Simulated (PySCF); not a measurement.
**C2H2Cl2 (SMILES Cl/C=C\Cl) at 3 levels**

We compute a comparison of 3 runs (M06-2X/6-311+G**, PBE0/6-311+G**, TPSS/6-311+G**) of C2H2Cl2. 

The calculation is run with PySCF 2.14.0.

## 1. The molecule

C2H2Cl2 has 6 atoms, charge 0, and is taken as a singlet. As SMILES, `Cl/C=C\Cl`. The shape is that of a PBE0-D4/def2-TZVP optimisation.

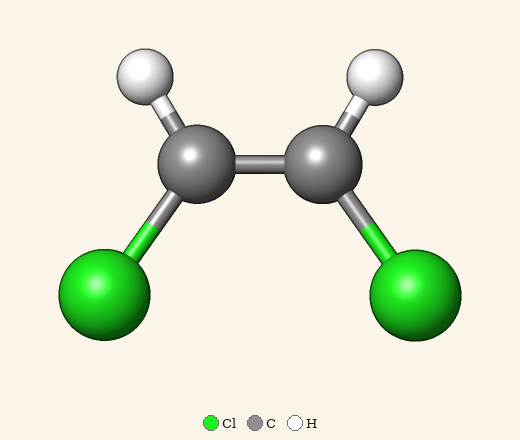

Viewed from a chosen angle; chlorine green, carbon grey, hydrogen white.

## 2. The energy at M06-2X/6-311+G(d,p) (run 1)

Contents of job.py:

```python
from pyscf import gto, dft

mol = gto.Mole()
mol.atom = '''
Cl       0.715370      -1.874620      -0.448160
C        0.641760      -0.223420      -0.028920
C       -0.475600       0.475660       0.100770
Cl      -2.046720      -0.146510      -0.127570
H        1.602850       0.246110       0.133560
H       -0.437660       1.522780       0.370320
'''
mol.verbose = 4
mol.spin = 0
mol.max_memory = 1860
mol.basis = '6-311+g**'
mol.build()

myscf = dft.RKS(mol)
myscf.xc = 'm06-2x'
myscf.conv_tol = 1e-10
myscf.grids.level = 5
myscf.kernel()
if not myscf.converged:
    myscf = myscf.newton().run(myscf.mo_coeff, myscf.mo_occ)

e_final = myscf.e_tot
print('Final energy', e_final)
```

Launch:

```bash
$ OMP_NUM_THREADS=1 python job.py
```

Output:

```text
PySCF version 2.14.0

[... 75 lines left out ...]
converged SCF energy = -997.762971471147
Final energy -997.7629714711466
```

Run time: 42 s. Hardware: 1 thread of Arm Neoverse V2, shared host; peak memory 0.66 GiB.

## 3. A single-point energy at PBE0/6-311+G(d,p) (run 2)

Contents of input.py:

```python
from pyscf import gto, dft

mol = gto.M(
    atom='''
Cl   0.715370  -1.874620  -0.448160
C    0.641760  -0.223420  -0.028920
C   -0.475600   0.475660   0.100770
Cl  -2.046720  -0.146510  -0.127570
H    1.602850   0.246110   0.133560
H   -0.437660   1.522780   0.370320
''',
    verbose=3,
    max_memory=1860,
    charge=0,
    basis='6-311+g**',
)

calc0 = dft.RKS(mol)
calc0.xc = 'pbe0'
calc0.conv_tol = 1e-10
calc0.grids.level = 5
calc0.kernel()
if not calc0.converged:
    calc0 = calc0.newton().run(calc0.mo_coeff, calc0.mo_occ)

e_tot = calc0.e_tot
print('Final energy', e_tot)
```

Launch:

```bash
$ OMP_NUM_THREADS=1 python input.py
```

Output:

```text
converged SCF energy = -997.43000038113
Final energy -997.4300003811295
```

Wall time 18 s (1 thread of Arm Neoverse V2, shared host); peak memory 0.63 GiB.

## 4. A single-point energy at TPSS/6-311+G(d,p) (run 3)

Contents of geometry.xyz:

```xyz
6
C2H2Cl2
Cl     0.715370    -1.874620    -0.448160
C      0.641760    -0.223420    -0.028920
C     -0.475600     0.475660     0.100770
Cl    -2.046720    -0.146510    -0.127570
H      1.602850     0.246110     0.133560
H     -0.437660     1.522780     0.370320
```

Contents of calc.py:

```python
# cis-1,2-Dichloroethene
from pyscf import gto, dft

mol = gto.M(
    atom='geometry.xyz',
    basis='6-311+g**',
    verbose=3,
    max_memory=1860,
)

mf = dft.RKS(mol)
mf.xc = 'tpss'
mf.conv_tol = 1e-10
mf.grids.level = 5
mf.kernel()
if not mf.converged:
    mf = mf.newton().run(mf.mo_coeff, mf.mo_occ)

e_final = mf.e_tot
print('Final energy', e_final)
```

Launch:

```bash
$ OMP_NUM_THREADS=1 python calc.py
```

Output:

```text
converged SCF energy = -997.884214206318
Final energy -997.8842142063177
```

Wall time 38 s (1 thread of Arm Neoverse V2, shared host); peak memory 0.66 GiB.

## 5. All runs side by side

```csv
run,level,energy (Eh),dipole moment (D),HOMO energy (eV),LUMO energy (eV),wall time
1,M06-2X/6-311+G**,-997.762971,1.96,-8.64,0.32,42 s
2,PBE0/6-311+G**,-997.430000,1.89,-7.45,-0.52,18 s
3,TPSS/6-311+G**,-997.884214,1.82,-6.32,-1.31,38 s
```

## 6. Outcome

```
            quantity          value
 run 3: total energy  -997.88421 Eh
run 3: dipole moment         1.82 D
  run 3: HOMO energy       -6.32 eV
  run 3: LUMO energy       -1.31 eV
run 3: HOMO–LUMO gap        5.01 eV
```

**Reading.** The dipole moment (its size) runs from 1.82 D (TPSS/6-311+G**) to 1.96 D (M06-2X/6-311+G**). The HOMO–LUMO gap runs from 5.01 eV (TPSS/6-311+G**) to 8.95 eV (M06-2X/6-311+G**). Totals of different functionals can't be ranked against each other. All runs together took 98 s, the longest 42 s.
